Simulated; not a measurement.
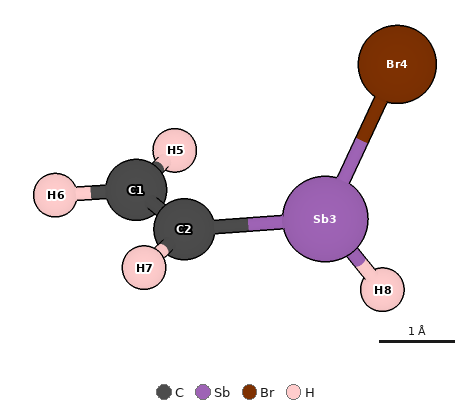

Fig. 1: The structure (ball-and-stick view, seen at a tilt; atoms are numbered from 1 in the order of the input). Sticks mark near contacts.

## Two runs on C2H4BrSb

System: C2H4BrSb.
Method of the first run: RKS PBE0-D4/def2-TZVP.

Text and figures count atoms from 1; the logs count them from 0 in places.

## Input, the first run
```yaml
crystal:
  periodic: [false, false, false]
  atoms:
    - { symbol: C, position_ang: [-1.930295, 0.790986, -1.513882] }
    - { symbol: C, position_ang: [-1.001619, 0.387607, -0.656394] }
    - { symbol: Sb, position_ang: [-0.817902, -1.448863, -0.234396] }
    - { symbol: Br, position_ang: [-0.200757, -2.92171, -1.876594] }
    - { symbol: H, position_ang: [-2.607151, 0.097145, -2.005815] }
    - { symbol: H, position_ang: [-2.058454, 1.840233, -1.767329] }
    - { symbol: H, position_ang: [-0.329745, 1.100094, -0.186686] }
    - { symbol: H, position_ang: [-1.812684, -1.982609, 0.724353] }
basis:
  gaussian: { orbitals: def2-TZVP }
hamiltonian:
  xc: pbe0
  dispersion: d4
output:
  forces: true
```

Command:
```bash
dft run input.yaml --threads 1 --pin off --max-ram 2560MiB --backend cpu --events-out ev --progress --plain --runs-dir out
```

Hardware: 1 thread of Arm Neoverse V2, 112 GiB of memory available, shared host.

## Output (the first run)
```
Engine: dft, aarch64-unknown-linux-gnu
Functional definition: PBE0
  parameter a = 0.25
  parameter kappa = 0.804
  parameter beta = 0.06672455060314922
  exchange = (1 - a)*pbe_x(kappa = kappa, mu = beta*pi^2/3) + a*exact_x
  correlation = pbe_c(beta = beta)
1390 factors; their error is unknown
mean field evaluation 1: about -78683.3551 eV, gradient 9.3e1 eV
mean field evaluation 2: about -78452.7170 eV, gradient 2.4e2 eV
mean field evaluation 4: about -78709.5288 eV, gradient 1.2e1 eV
mean field evaluation 8: about -78709.8541 eV, gradient 1.6e-1 eV
mean field evaluation 16: about -78710.4402 eV, gradient 8.8e-4 eV
mean field -78710.44017030 eV, -2892.5553244061 hartree, gradient 4.5e-5 eV, S^2 0.000000; 0 other end points of the search recorded, 0 dependent functions left out
the calculation of the forces begins
reference -78710.44020232 eV, -2892.5553255827 hartree; 37, 37 occupied and 147, 147 virtual orbitals, 1390 factors
Total energy: -78710.62717519 eV, -2892.5621967089 hartree
Atom 0 at    -1.930295     0.790986    -1.513882 Å, force    -0.134894     0.806233    -0.275348 eV/Å
Atom 1 at    -1.001619     0.387607    -0.656394 Å, force    -1.773706     4.199763    -1.915319 eV/Å
Atom 2 at    -0.817902    -1.448863    -0.234396 Å, force     5.824587    -1.095836     3.143580 eV/Å
Atom 3 at    -0.200757    -2.921710    -1.876594 Å, force     0.161862    -2.193107    -3.057176 eV/Å
Atom 4 at    -2.607151     0.097145    -2.005815 Å, force     0.024198     0.068483     0.068768 eV/Å
Atom 5 at    -2.058454     1.840233    -1.767329 Å, force     0.025661     0.099945    -0.140151 eV/Å
Atom 6 at    -0.329745     1.100094    -0.186686 Å, force    -0.021978    -0.099759    -0.015042 eV/Å
Atom 7 at    -1.812684    -1.982609     0.724353 Å, force    -4.105729    -1.785721     2.190688 eV/Å
Dipole moment:    -0.373399     0.449179    -0.070138 e Å
```

The input of the second run differs as follows (lines with − go, lines with + come):
```diff
-    - { symbol: C, position_ang: [-1.930295, 0.790986, -1.513882] }
-    - { symbol: C, position_ang: [-1.001619, 0.387607, -0.656394] }
+    - { symbol: C, position_ang: [-1.523811, 1.062154, -1.277424] }
+    - { symbol: C, position_ang: [-0.698893, 0.427822, -0.454277] }
-    - { symbol: Br, position_ang: [-0.200757, -2.92171, -1.876594] }
-    - { symbol: H, position_ang: [-2.607151, 0.097145, -2.005815] }
-    - { symbol: H, position_ang: [-2.058454, 1.840233, -1.767329] }
-    - { symbol: H, position_ang: [-0.329745, 1.100094, -0.186686] }
-    - { symbol: H, position_ang: [-1.812684, -1.982609, 0.724353] }
+    - { symbol: Br, position_ang: [0.181508, -2.943492, -1.65363] }
+    - { symbol: H, position_ang: [-2.283435, 0.540664, -1.85411] }
+    - { symbol: H, position_ang: [-1.478297, 2.139367, -1.415704] }
+    - { symbol: H, position_ang: [0.059469, 0.970768, 0.102296] }
+    - { symbol: H, position_ang: [-1.592086, -1.988713, 0.90704] }
```

Predict how the results change.

With the same method and basis, the second run lies 15.5 kcal/mol higher. The largest force goes from 6.709 to 4.528 eV/Å.

## Output (the second run)
```
Engine: dft, aarch64-unknown-linux-gnu
Functional definition: PBE0
  parameter a = 0.25
  parameter kappa = 0.804
  parameter beta = 0.06672455060314922
  exchange = (1 - a)*pbe_x(kappa = kappa, mu = beta*pi^2/3) + a*exact_x
  correlation = pbe_c(beta = beta)
1390 factors; their error is unknown
mean field evaluation 1: about -78676.6959 eV, gradient 9.8e1 eV
mean field evaluation 2: about -78365.6331 eV, gradient 2.5e2 eV
mean field evaluation 4: about -78708.6927 eV, gradient 1.5e1 eV
mean field evaluation 8: about -78709.1829 eV, gradient 6.0e-1 eV
mean field evaluation 16: about -78709.7709 eV, gradient 5.1e-3 eV
mean field -78709.77091411 eV, -2892.5307296945 hartree, gradient 1.1e-5 eV, S^2 0.000000; 0 other end points of the search recorded, 0 dependent functions left out
the calculation of the forces begins
reference -78709.77094645 eV, -2892.5307308831 hartree; 37, 37 occupied and 147, 147 virtual orbitals, 1390 factors
Total energy: -78709.95367526 eV, -2892.5374460429 hartree
Atom 0 at    -1.523811     1.062154    -1.277424 Å, force    -0.119997     0.447278    -0.223184 eV/Å
Atom 1 at    -0.698893     0.427822    -0.454277 Å, force     0.500086     4.439438    -0.739860 eV/Å
Atom 2 at    -0.817902    -1.448863    -0.234396 Å, force     0.108727    -1.279002    -0.391241 eV/Å
Atom 3 at     0.181508    -2.943492    -1.653630 Å, force     1.476284    -2.032307    -1.957705 eV/Å
Atom 4 at    -2.283435     0.540664    -1.854110 Å, force     0.096381    -0.036137     0.099068 eV/Å
Atom 5 at    -1.478297     2.139367    -1.415704 Å, force     0.082439     0.102833     0.056450 eV/Å
Atom 6 at     0.059469     0.970768     0.102296 Å, force    -0.098998     0.208799    -0.113688 eV/Å
Atom 7 at    -1.592086    -1.988713     0.907040 Å, force    -2.044923    -1.850902     3.270159 eV/Å
Dipole moment:    -0.140815     0.452932     0.020771 e Å
```

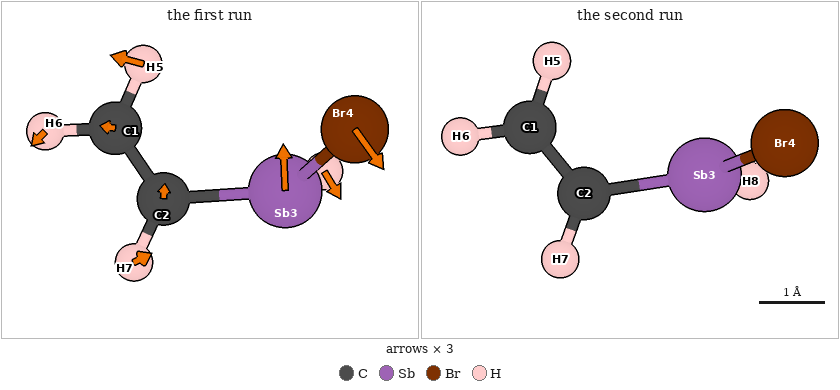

Fig. 2: The two input geometries at one scale (ball-and-stick view, seen at a tilt). The orange arrows on the first give the shifts of the atoms after the best rigid fit, magnified 3 times. The atom that moves furthest after the best rigid fit is Br4 (0.27 Å). Largest moves by element: Br 0.27 Å, Sb 0.25 Å, H 0.20 Å, C 0.09 Å.

## The two runs side by side

```csv
quantity,the first run,the second run
outcome,converged,converged
total energy (hartree),−2892.562197,−2892.537446
largest force (eV/Å),6.709,4.528
basis functions,184,184
wall time (shared host),13 s,13 s
```
